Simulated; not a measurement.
# AlMo2As3: what a guessed cell relaxes into

Where does this trial cell of AlMo2As3 go when cell and atoms are let free?

Method: DFT PBE, scalar-relativistic, plane waves, PAW.

## Step 1: The starting structure

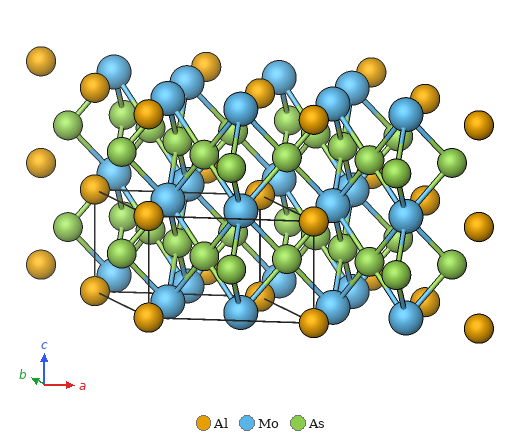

The starting structure, seen slightly off an axis (aluminium amber, molybdenum blue, arsenic green). 2×2×2 cells are drawn. Atoms on the faces are drawn again on the opposite ones.

Coordinates:

```cif
data_structure
_symmetry_space_group_name_H-M 'P6/mmm'
_symmetry_Int_Tables_number 191
_cell_length_a 5.9772
_cell_length_b 5.9772
_cell_length_c 3.6581
_cell_angle_alpha 90.000
_cell_angle_beta 90.000
_cell_angle_gamma 120.000
_cell_volume 113.18
loop_
_atom_site_label
_atom_site_type_symbol
_atom_site_symmetry_multiplicity
_atom_site_Wyckoff_symbol
_atom_site_fract_x
_atom_site_fract_y
_atom_site_fract_z
_atom_site_occupancy
Al1 Al 1 a 0.00000 0.00000 0.00000 1
Mo1 Mo 2 c 0.33333 0.66667 0.00000 1
As1 As 3 g 0.50000 0.00000 0.50000 1
```

The cell is invented: species swapped into a database cell of LuCo3B2 (P6/mmm, No. 191), with Al on the Lu sites, As on the Co sites and Mo on the B sites. Lengths come from tabulated atomic sizes and are only a guess.

## Step 2: A first look at the guess

Contents of input.yaml:

```yaml
crystal:
  lattice:
    - [5.97715541, 0.0, 0.0]
    - [-2.9885777, 5.17636842, 0.0]
    - [0.0, 0.0, 3.65813003]
  atoms:
    - { symbol: Al, position: [0.0, 0.0, 0.0] }
    - { symbol: Mo, position: [0.33333333, 0.66666667, 0.0] }
    - { symbol: Mo, position: [0.66666667, 0.33333333, 0.0] }
    - { symbol: As, position: [0.5, 0.0, 0.5] }
    - { symbol: As, position: [0.5, 0.5, 0.5] }
    - { symbol: As, position: [0.0, 0.5, 0.5] }
basis:
  ecutwfc: 420
kpoints:
  mp_grid: { grid: [3, 3, 6] }
hamiltonian:
  xc: pbe
scf:
  occupations: { method: gaussian, width: 0.1 }
  lower_state_search: "off"
output:
  forces: true
  stress: true
  eigenvalues: true
```

Started as:

```bash
> dft run input.yaml --threads 1 --pin off --max-ram 2048MiB --backend cpu --events-out ev --progress --plain --runs-dir out
```

The program printed, shortened:

```text
Warning: RAYON_NUM_THREADS=1 ignored (pool sized by the plan → 1); use --threads N
[...]
Pseudopotentials: kind: paw
Pseudopotential: Al, paw, valence charge 3, recommended cutoff 420 eV (normal), Al.paw
Pseudopotential: Mo, paw, valence charge 14, recommended cutoff 420 eV (normal), Mo.paw
Pseudopotential: As, paw, valence charge 15, recommended cutoff 420 eV (normal), As.paw
Functional definition: PBE
[...]
Crystal: 6 atoms, lattice volume = 113.182 Å³
Basis set: ecut = 420 eV, 2137 PW (Γ), exchange–correlation on 80×80×50 points (8 copies of the dense FFT grid, shifted against one another)
Bands: 46, of which v1, the nominal top of the filled ones, is band 38 counted from 1 (37 counted from 0)
[...]
SCF converged after 7 iterations
Free energy (F): -25014.554818 eV
[...]
E sigma→0 (E₀):  -25014.530237 eV
Entropy (-TS):   -0.049162 eV (-8.194 meV/atom)
Fermi energy:    13.212928 eV
[...]
--- Forces (eV/Å), atoms counted from 1 ---
  atom   1  Al     0.00000000    -0.00000000     0.00000000
  atom   2  Mo     0.00000000    -0.00000000    -0.00000000
  atom   3  Mo    -0.00000000     0.00000000     0.00000000
  atom   4  As     0.00000000     0.00000000    -0.00000000
  atom   5  As     0.00000000     0.00000000     0.00000000
  atom   6  As     0.00000000     0.00000000    -0.00000000
[...]
--- Stress (GPa, compression-positive) ---
        2.504821       0.000000       0.000000
        0.000000       2.504821       0.000000
        0.000000       0.000000      11.229784
  P = ⅓ Tr σ = 5.4131 GPa (54.131 kbar)
--- Band table (eV; the first three rows and the last of 12) ---
[...]
```

It took 6.4 s on 1 thread of Arm Neoverse N1, shared host; peak memory 0.38 GiB.

The probe gives pressure 5.4 GPa, largest force 0.00 eV/Å, gap on this mesh none (metal). A guess like this is first relaxed loosely on the coarse mesh.

## Step 3: Coarse relaxation

Edit input.yaml of step 2 so:

```diff
@@ -25 +25,6 @@
   eigenvalues: true
+relax:
+  adjacent_minimum: "off"
+  f_tol: 0.04
+  max_steps: 70
+  cell: { stress_tol: 0.4 }
```

Started as:

```bash
> dft run input.yaml --threads 1 --pin off --max-ram 2048MiB --backend cpu --events-out ev --progress --plain --runs-dir out
```

The program printed:

```text
Warning: RAYON_NUM_THREADS=1 ignored (pool sized by the plan → 1); use --threads N
Engine: dft, aarch64-unknown-linux-gnu
[... 5 set-up lines as earlier in the session ...]
  parameter kappa = 0.804
  parameter beta = 0.06672455060314922
  exchange = pbe_x(kappa = kappa, mu = beta*pi^2/3)
  correlation = pbe_c(beta = beta)
Crystal: 6 atoms, lattice volume = 113.182 Å³
Basis set: ecut = 420 eV, 2137 PW (Γ), exchange–correlation on 80×80×50 points (8 copies of the dense FFT grid, shifted against one another)
Bands: 46, of which v1, the nominal top of the filled ones, is band 38 counted from 1 (37 counted from 0)
Symmetry: 24 space group operations
Space group: P6/mmm (ITA 191), of the structure as read, at distance tolerance 4.8e-5 Å
k-points: 12 of 54
Non-local potential: Al, projectors of the file, l = 0: 2, l = 1: 2, l = 2: 1
Non-local potential: Mo, projectors of the file, l = 0: 3, l = 1: 2, l = 2: 2, l = 3: 1
Non-local potential: As, projectors of the file, l = 0: 2, l = 1: 2, l = 2: 3, l = 3: 1
PAW form: soft (Blöchl's): semilocal exchange-correlation on the pseudo side does not see the compensation charge
PAW one-centre angular grid: Al, 110 points (default); XC on 64 Gauss nodes
PAW one-centre angular grid: Mo, 590 points (default); XC on 64 Gauss nodes
PAW one-centre angular grid: As, 590 points (default); XC on 64 Gauss nodes
Initial density: superposition of atomic densities (neutral atoms: chi_scale 0, normalization atom), corrected by the library's trained network
Initial wavefunctions: pseudopotential atomic-orbital guess
Functional: x = pbe(κ = 0.804, μ = 0.2195149727645171), c = pbe(β = 0.06672455060314922)
SCF iter   1: F=—  HF=-25014.573203 eV  |F-HF|=—  |Δ(HF+E_count)|=         —  Δρ=7.82e-3  dr2=9.99e-2  ethr=1.77e-3  ⟨swp⟩=5.6  Hψ=1906  notcnv=0
preconditioner: auto → Kerker (q_TF=auto, 2.553 Å⁻¹)  [metal: Δε(μ)=0.075 eV  Ē_g=6.684 eV  σ=0.100 eV  W_gap=0.41  n_scr=32 (ndim 8)  ℏωp=19.1 eV  f_vac=0.000  D(μ)=9.19/eV (n_scr^D=112)]
SCF iter   2: F=—  HF=-25014.562922 eV  |F-HF|=—  |Δ(HF+E_count)|=   1.03e-2  Δρ=4.54e-3  dr2=3.90e-2  ethr=1.31e-4  ⟨swp⟩=1.0  Hψ=648  notcnv=0
SCF iter   3: F=—  HF=-25014.555415 eV  |F-HF|=—  |Δ(HF+E_count)|=   7.51e-3  Δρ=8.31e-4  dr2=2.09e-3  ethr=5.13e-5  ⟨swp⟩=2.0  Hψ=614  notcnv=0
SCF iter   4: F=—  HF=-25014.554969 eV  |F-HF|=—  |Δ(HF+E_count)|=   4.46e-4  Δρ=3.59e-4  dr2=2.41e-4  ethr=2.75e-6  ⟨swp⟩=2.0  Hψ=959  notcnv=0
SCF iter   5: F=—  HF=-25014.554857 eV  |F-HF|=—  |Δ(HF+E_count)|=   1.12e-4  Δρ=1.60e-4  dr2=3.67e-5  ethr=3.17e-7  ⟨swp⟩=2.0  Hψ=951  notcnv=0
SCF iter   6: F=—  HF=-25014.554818 eV  |F-HF|=—  |Δ(HF+E_count)|=   3.86e-5  Δρ=3.29e-5  dr2=1.15e-6  ethr=4.83e-8  ⟨swp⟩=2.0  Hψ=656  notcnv=0  defer=1
SCF iter   7: F=-25014.554818 eV  HF=-25014.554818 eV  |F-HF|=1.77e-8  |Δ(HF+E_count)|=   3.19e-8  Δρ=6.72e-6  dr2=5.38e-8  ethr=1.32e-10  ⟨swp⟩=7.8  Hψ=2448  notcnv=0
SCF 1 converged in 7 iterations: F = -25014.554818 eV  dr2 = 5.38e-8
relax step   1: F+E_penalty+E_count = -25014.55481818 eV  Δ(F+E_penalty+E_count) = +0.000e0 eV  max|allowed force component| = 8.327e-17 eV/Å  Δτ_max = 0.0000 Å  P = +5.413 GPa  Ω = 113.182 Å³  (7 SCF iters, dr2 threshold 1.00e-7 eV, accepted)
Crystal: 6 atoms, lattice volume = 117.316 Å³
Basis set: ecut = 420 eV, 2293 PW (Γ), exchange–correlation on 80×80×50 points (8 copies of the dense FFT grid, shifted against one another)
Initial density: handed on by an earlier stage of this run
Initial wavefunctions: those handed on with the density
iter 1 solved again at ethr=5.64e-5 eV; its pass at ethr=3.10e-3 eV (dr2=4.29e-2 eV) is discarded
SCF iter   1: F=—  HF=-25014.831235 eV  |F-HF|=—  |Δ(HF+E_count)|=         —  Δρ=6.54e-3  dr2=4.15e-2  ethr=5.64e-5  ⟨swp⟩=2.0  Hψ=2796  notcnv=0
preconditioner: auto → Kerker (q_TF=auto, 2.538 Å⁻¹)  [metal: Δε(μ)=0.074 eV  Ē_g=6.445 eV  σ=0.100 eV  W_gap=0.39  n_scr=32 (ndim 8)  ℏωp=18.8 eV  f_vac=0.000  D(μ)=10.16/eV (n_scr^D=124)]
SCF iter   2: F=—  HF=-25014.824388 eV  |F-HF|=—  |Δ(HF+E_count)|=   6.85e-3  Δρ=3.10e-3  dr2=1.12e-2  ethr=5.46e-5  ⟨swp⟩=1.3  Hψ=557  notcnv=0
SCF iter   3: F=—  HF=-25014.822295 eV  |F-HF|=—  |Δ(HF+E_count)|=   2.09e-3  Δρ=8.36e-4  dr2=1.38e-3  ethr=1.48e-5  ⟨swp⟩=2.1  Hψ=628  notcnv=0
SCF iter   4: F=—  HF=-25014.822074 eV  |F-HF|=—  |Δ(HF+E_count)|=   2.22e-4  Δρ=2.11e-4  dr2=8.26e-5  ethr=1.81e-6  ⟨swp⟩=2.0  Hψ=982  notcnv=0
SCF iter   5: F=—  HF=-25014.821987 eV  |F-HF|=—  |Δ(HF+E_count)|=   8.65e-5  Δρ=1.33e-4  dr2=3.03e-5  ethr=1.09e-7  ⟨swp⟩=2.0  Hψ=969  notcnv=0
SCF iter   6: F=—  HF=-25014.821986 eV  |F-HF|=—  |Δ(HF+E_count)|=   1.38e-6  Δρ=3.12e-5  dr2=2.95e-6  ethr=3.98e-8  ⟨swp⟩=2.0  Hψ=657  notcnv=0
SCF iter   7: F=-25014.821985 eV  HF=-25014.821985 eV  |F-HF|=9.93e-8  |Δ(HF+E_count)|=   1.93e-7  Δρ=9.23e-6  dr2=2.24e-7  ethr=7.89e-10  ⟨swp⟩=5.5  Hψ=2257  notcnv=0
SCF 2 converged in 7 iterations: F = -25014.821985 eV  dr2 = 2.24e-7
relax step   2: F+E_penalty+E_count = -25014.82198532 eV  Δ(F+E_penalty+E_count) = -2.672e-1 eV  max|allowed force component| = 4.472e-17 eV/Å  Δτ_max = 0.0000 Å  P = -1.339 GPa  Ω = 117.316 Å³  energy of the carried Pulay correction = -8.044e-4 eV  (7 SCF iters, dr2 threshold 6.00e-7 eV, accepted)
Crystal: 6 atoms, lattice volume = 116.615 Å³
Basis set: ecut = 420 eV, 2317 PW (Γ), exchange–correlation on 80×80×50 points (8 copies of the dense FFT grid, shifted against one another)
iter 1 solved again at ethr=1.07e-4 eV; its pass at ethr=3.10e-3 eV (dr2=8.16e-2 eV) is discarded
SCF iter   1: F=—  HF=-25015.203921 eV  |F-HF|=—  |Δ(HF+E_count)|=         —  Δρ=7.72e-3  dr2=8.20e-2  ethr=1.07e-4  ⟨swp⟩=1.4  Hψ=3043  notcnv=0
preconditioner: auto → Resta (q_TF=auto, 2.540 Å⁻¹)  ε∞=9.6  [insulator: Δε(μ)=0.210 eV  Ē_g=6.412 eV  σ=0.100 eV  W_gap=0.61  n_scr=32 (ndim 8)  ℏωp=18.8 eV  f_vac=0.000  D(μ)=3.30/eV (n_scr^D=26)  ε∞_Penn≈9.6]
SCF iter   2: F=—  HF=-25015.191101 eV  |F-HF|=—  |Δ(HF+E_count)|=   1.28e-2  Δρ=4.14e-3  dr2=2.62e-2  ethr=1.07e-4  ⟨swp⟩=1.2  Hψ=555  notcnv=0
SCF iter   3: F=—  HF=-25015.185995 eV  |F-HF|=—  |Δ(HF+E_count)|=   5.11e-3  Δρ=6.39e-4  dr2=6.34e-4  ethr=3.45e-5  ⟨swp⟩=2.9  Hψ=1035  notcnv=0
SCF iter   4: F=—  HF=-25015.185600 eV  |F-HF|=—  |Δ(HF+E_count)|=   3.96e-4  Δρ=3.35e-4  dr2=1.74e-4  ethr=8.34e-7  ⟨swp⟩=2.0  Hψ=978  notcnv=0
SCF iter   5: F=—  HF=-25015.185476 eV  |F-HF|=—  |Δ(HF+E_count)|=   1.23e-4  Δρ=1.07e-4  dr2=2.60e-5  ethr=2.29e-7  ⟨swp⟩=2.5  Hψ=847  notcnv=0
SCF iter   6: F=—  HF=-25015.185473 eV  |F-HF|=—  |Δ(HF+E_count)|=   3.57e-6  Δρ=3.52e-5  dr2=2.62e-6  ethr=3.42e-8  ⟨swp⟩=2.0  Hψ=651  notcnv=0
SCF iter   7: F=-25015.185473 eV  HF=-25015.185473 eV  |F-HF|=3.89e-9  |Δ(HF+E_count)|=   1.41e-7  Δρ=8.36e-6  dr2=1.27e-7  ethr=7.89e-10  ⟨swp⟩=6.4  Hψ=2440  notcnv=0
SCF 3 converged in 7 iterations: F = -25015.185473 eV  dr2 = 1.27e-7
relax step   3: F+E_penalty+E_count = -25015.18547256 eV  Δ(F+E_penalty+E_count) = -3.635e-1 eV  max|allowed force component| = 2.621e-17 eV/Å  Δτ_max = 0.0000 Å  P = -4.131 GPa  Ω = 116.615 Å³  energy of the carried Pulay correction = -7.017e-4 eV  (7 SCF iters, dr2 threshold 6.00e-7 eV, accepted)
[... 12 lines left out ...]
relax step   4: F+E_penalty+E_count = -25015.45169010 eV  Δ(F+E_penalty+E_count) = -2.662e-1 eV  max|allowed force component| = 3.701e-17 eV/Å  Δτ_max = 0.0000 Å  P = -5.013 GPa  Ω = 114.106 Å³  energy of the carried Pulay correction = -2.569e-4 eV  (7 SCF iters, dr2 threshold 6.00e-7 eV, accepted)
[... 12 lines left out ...]
relax step   5: F+E_penalty+E_count = -25015.55649313 eV  Δ(F+E_penalty+E_count) = -1.048e-1 eV  max|allowed force component| = 1.850e-17 eV/Å  Δτ_max = 0.0000 Å  P = +0.153 GPa  Ω = 107.396 Å³  energy of the carried Pulay correction = +1.054e-3 eV  (7 SCF iters, dr2 threshold 6.00e-7 eV, accepted)
[... 12 lines left out ...]
relax step   6: F+E_penalty+E_count = -25015.56139384 eV  Δ(F+E_penalty+E_count) = -4.901e-3 eV  max|allowed force component| = 5.474e-17 eV/Å  Δτ_max = 0.0000 Å  P = -0.142 GPa  Ω = 108.053 Å³  energy of the carried Pulay correction = +9.260e-4 eV  (7 SCF iters, dr2 threshold 6.00e-7 eV, accepted)
Basis set: ecut = 420 eV, 2085 PW (Γ), exchange–correlation on 80×80×60 points (8 copies of the dense FFT grid, shifted against one another)
Initial wavefunctions: pseudopotential atomic-orbital guess (no wavefunctions were taken with the density)
iter 1 solved again at ethr=8.90e-8 eV; its pass at ethr=3.10e-3 eV (dr2=6.77e-5 eV) is discarded
SCF iter   1: F=—  HF=-25015.569168 eV  |F-HF|=—  |Δ(HF+E_count)|=         —  Δρ=3.57e-4  dr2=1.18e-5  ethr=8.90e-8  ⟨swp⟩=3.4  Hψ=3185  notcnv=0
preconditioner: auto → Kerker (q_TF=auto, 2.573 Å⁻¹)  [metal: Δε(μ)=0.044 eV  Ē_g=6.767 eV  σ=0.100 eV  W_gap=0.24  n_scr=26 (ndim 8)  ℏωp=19.6 eV  f_vac=0.000  D(μ)=5.49/eV (n_scr^D=46)]
SCF iter   2: F=—  HF=-25015.569301 eV  |F-HF|=—  |Δ(HF+E_count)|=   1.33e-4  Δρ=1.90e-4  dr2=4.17e-6  ethr=1.55e-8  ⟨swp⟩=2.0  Hψ=963  notcnv=0
SCF iter   3: F=—  HF=-25015.569337 eV  |F-HF|=—  |Δ(HF+E_count)|=   3.59e-5  Δρ=6.13e-5  dr2=5.82e-7  ethr=5.48e-9  ⟨swp⟩=2.2  Hψ=725  notcnv=0
SCF iter   4: F=—  HF=-25015.569340 eV  |F-HF|=—  |Δ(HF+E_count)|=   3.35e-6  Δρ=5.37e-6  dr2=3.26e-8  ethr=7.66e-10  ⟨swp⟩=2.8  Hψ=1017  notcnv=0
SCF iter   5: F=—  HF=-25015.569340 eV  |F-HF|=—  |Δ(HF+E_count)|=   7.27e-9  Δρ=1.28e-6  dr2=3.93e-9  ethr=4.29e-11  ⟨swp⟩=2.3  Hψ=840  notcnv=0
SCF iter   6: F=-25015.569340 eV  HF=-25015.569340 eV  |F-HF|=1.24e-10  |Δ(HF+E_count)|=  7.13e-10  Δρ=3.60e-7  dr2=3.51e-10  ethr=5.05e-12  ⟨swp⟩=4.2  Hψ=1673  notcnv=0
SCF 7 converged in 6 iterations: F = -25015.569340 eV  dr2 = 3.51e-10
relax step   7: F+E_penalty+E_count = -25015.56934037 eV  Δ(F+E_penalty+E_count) = -7.947e-3 eV  max|allowed force component| = 5.860e-17 eV/Å  Δτ_max = 0.0000 Å  P = -0.006 GPa  Ω = 108.053 Å³  stress off target by 1.49e-1 GPa  SCF on the basis re-selected at this cell (its energy is not comparable with the rows above)  (6 SCF iters)
basis re-selected at this cell: Δ(F+E_penalty+E_count) = -7.947e-3 eV, ΔP = +0.136 GPa vs the last step (what re-selecting the basis moved, of the pressure what is left beyond the Pulay correction that the steps carried, after the strain that the cell walked since its last selection, with what the two solves' SCF thresholds leave and, on support functions, any second-order correction that the steps lacked; it is no measure of the basis error at this ecutwfc). The dense FFT grid was sized anew with the basis: this SCF ran on 40×40×30 points, the steps before it on 40×40×25, so part of this shift can come from that change (see relax.cell in the input reference). This SCF's stress stands 1.49e-1 GPa from its target on what of the cell is left free (relax.cell.stress_tol is 4.00e-1 GPa) and its largest allowed force component is 5.86e-17 eV/Å (relax.f_tol is 4.00e-2 eV/Å): within both
SCF converged after 6 iterations
Free energy (F): -25015.569340 eV
Harris-Foulkes:  -25015.569340 eV  (|F-HF|=1.24e-10)
Internal energy: -25015.541887 eV  (E = F + TS)
E sigma→0 (E₀):  -25015.555614 eV
Entropy (-TS):   -0.027453 eV (-4.576 meV/atom)
Fermi energy:    14.188499 eV
--- Per-component energies (eV) ---
  E_band       = -839.462877
  E_kinetic    = 1216.843419
  E_local      = -8117.969444  (includes V_loc(G=0)·N_el)
  E_nonlocal   = -1710.209413
  E_hartree    = 4048.118045
  E_xc         = -644.345452
  E_vxc        = -725.006625  (∫ρ·V_xc dr)
  E_paw        = -12378.013999  (= ΣΔE_a)
  E_vpaw       = 400.642554  (= ΣTr[D̂ρ^β])
  E_aug_tail   = 0.000114  (compensation charges beyond the density's cutoff)
  E_ewald      = -7429.965157
  E_smearing   = -0.027453  (= −TS)
  E_closure    = -0.000000  (closes the sum)
  Σ components = -25015.569340   (vs F -25015.569340, Δ=0.00e0)
--- Forces (eV/Å), atoms counted from 1 ---
  atom   1  Al     0.00000000     0.00000000     0.00000000
  atom   2  Mo     0.00000000    -0.00000000     0.00000000
  atom   3  Mo    -0.00000000     0.00000000     0.00000000
  atom   4  As    -0.00000000     0.00000000     0.00000000
  atom   5  As     0.00000000     0.00000000     0.00000000
  atom   6  As     0.00000000     0.00000000     0.00000000
  max |Σ_I F_I| component: 9.25e-18 eV/Å
--- Stress (GPa, compression-positive) ---
       -0.083474       0.000000       0.000000
        0.000000      -0.083474       0.000000
        0.000000       0.000000       0.149231
  P = ⅓ Tr σ = -0.0059 GPa (-0.059 kbar)
--- Band table (eV; the first three rows and the last of 12) ---
  k-point 0: bands = ["-47.0159", "-46.9842", "-22.3978", "-22.3909", "-22.3909", "-22.3856", "-22.3384", "-22.3384", "-22.2939", "-22.2753", "-22.2753", "-22.2617", "-22.2546", "-22.2519", "-22.2519", "-22.2342", "-22.2342", "-21.2252", "-21.1817", "-21.1817", "-21.0685", "-21.0234", "-21.0234", "-0.7441", "4.1164", "4.1164", "5.5824", "8.5693", "8.5745", "8.5745", "9.6978", "9.6978", "10.1082", "13.1875", "13.1875", "13.3371", "13.3371", "13.5891", "13.6187", "13.6187", "16.4918", "16.5059", "17.7612", "18.1461", "18.9529", "18.9529"]
  k-point 1: bands = ["-47.0157", "-46.9841", "-22.4023", "-22.3907", "-22.3907", "-22.3641", "-22.3376", "-22.3376", "-22.2940", "-22.2785", "-22.2785", "-22.2659", "-22.2546", "-22.2536", "-22.2536", "-22.2300", "-22.2300", "-21.2230", "-21.1866", "-21.1866", "-21.0980", "-21.0171", "-21.0171", "-0.5616", "4.0013", "4.0013", "5.8683", "7.9726", "8.6230", "8.6230", "9.9241", "9.9241", "10.1817", "12.3307", "12.3307", "13.5339", "13.5339", "13.7059", "14.4926", "14.4926", "15.6738", "16.5482", "17.8435", "18.0552", "18.1308", "18.1308"]
  k-point 2: bands = ["-47.0153", "-46.9840", "-22.4121", "-22.3902", "-22.3902", "-22.3360", "-22.3360", "-22.3181", "-22.2940", "-22.2860", "-22.2860", "-22.2732", "-22.2560", "-22.2560", "-22.2547", "-22.2213", "-22.2213", "-21.2187", "-21.1965", "-21.1965", "-21.1600", "-21.0047", "-21.0047", "-0.1464", "3.7912", "3.7912", "6.5609", "6.8169", "8.7159", "8.7159", "10.3513", "10.3513", "10.6586", "11.6887", "11.6887", "13.8422", "13.9178", "14.1602", "14.1602", "14.8317", "14.8317", "15.0034", "16.6082", "16.6082", "18.0218", "18.1387"]
  k-point 11: bands = ["-46.9995", "-46.9995", "-22.3821", "-22.3781", "-22.3781", "-22.3396", "-22.3396", "-22.3376", "-22.2879", "-22.2879", "-22.2754", "-22.2719", "-22.2602", "-22.2602", "-22.2476", "-22.2476", "-22.2224", "-21.2183", "-21.2046", "-21.2046", "-21.1000", "-21.1000", "-20.9814", "1.3608", "1.3608", "3.1494", "8.3185", "8.3185", "8.8847", "9.3346", "9.3346", "10.4781", "10.5205", "12.0000", "12.5633", "12.5633", "12.9258", "12.9258", "14.6281", "14.6281", "15.0320", "15.2323", "16.3600", "16.4368", "16.4368", "17.6269"]
--- Relaxed structure (6 steps of the walk, 6 accepted, 1 SCFs on fresh bases) ---
  F+E_penalty+E_count = -25015.56934037 eV   max|allowed force component| = 5.860e-17 eV/Å   (the final SCF, on the basis selected at the relaxed cell)
  cell:  # Å, volume = 108.0530 Å³
    - [5.447129479545542, -2.6307680828763164e-9, -7.932696212542044e-35]
    - [-2.72356473749446, 4.717352508304932, -6.338526565361252e-35]
    - [-3.883965837964991e-34, -2.427478648728119e-35, 4.205048340246187]
  atoms:
    - { symbol: Al, position: [7.269289851769474e-35, 4.883313640933428e-35, -3.640111176177865e-35] }
    - { symbol: Mo, position: [0.3333333333333333, 0.6666666666666666, 7.938321548048905e-35] }
    - { symbol: Mo, position: [0.6666666666666667, 0.33333333333333337, 6.622123156662558e-35] }
    - { symbol: As, position: [0.5000000000000001, -5.1698788281991303e-26, 0.5] }
    - { symbol: As, position: [0.5000000000000001, 0.5000000000000001, 0.5] }
    - { symbol: As, position: [3.6937954193774877e-35, 0.5000000000000001, 0.5] }
```

Wall time 53 s (1 thread of Arm Neoverse N1, shared host); peak memory 0.4 GiB.

The steps of the relaxation:

```csv
step,E - E(step 1) (eV/cell),largest force component (eV/Å),pressure (GPa),volume (Å³)
1,0.0000,0.0000,5.41,113.18
2,-0.2672,0.0000,-1.34,117.32
3,-0.6307,0.0000,-4.13,116.62
4,-0.8969,0.0000,-5.01,114.11
5,-1.0017,0.0000,0.15,107.40
6,-1.0066,0.0000,-0.14,108.05
7,-1.0145,0.0000,-0.01,108.05
```

Step 1 is the start. Step 7 repeats the geometry before it on a plane-wave basis chosen anew for that cell, so its energy need not be comparable with the rows above.

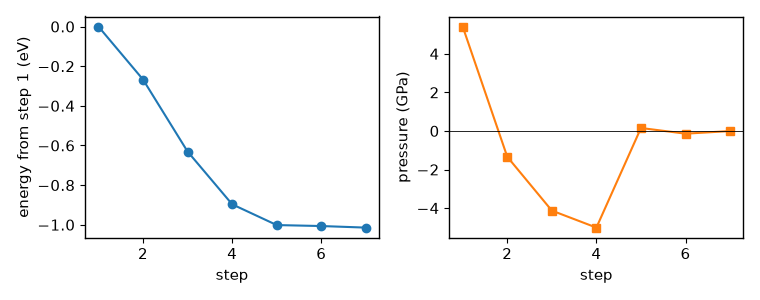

Energy and pressure along the relaxation.

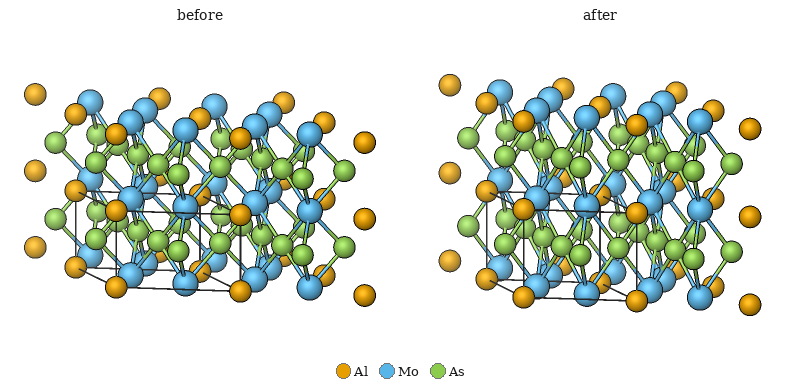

The structure before (left) and after (right) the relaxation, drawn at the same scale.

|  | before | after | change |
| --- | --- | --- | --- |
| a (Å) | 5.977 | 5.447 | -8.9 % |
| b (Å) | 5.977 | 5.447 | -8.9 % |
| c (Å) | 3.658 | 4.205 | +15.0 % |
| volume (Å³/atom) | 18.86 | 18.01 | -4.5 % |
| shortest distance (Å) | 2.514 | 2.625 | +4.4 % |
| space group (0.01 Å) | P6/mmm | P6/mmm | same |

The run keeps the 24 symmetry operations of the start, so it could not have lowered the symmetry.

[end of part 1 of 3]
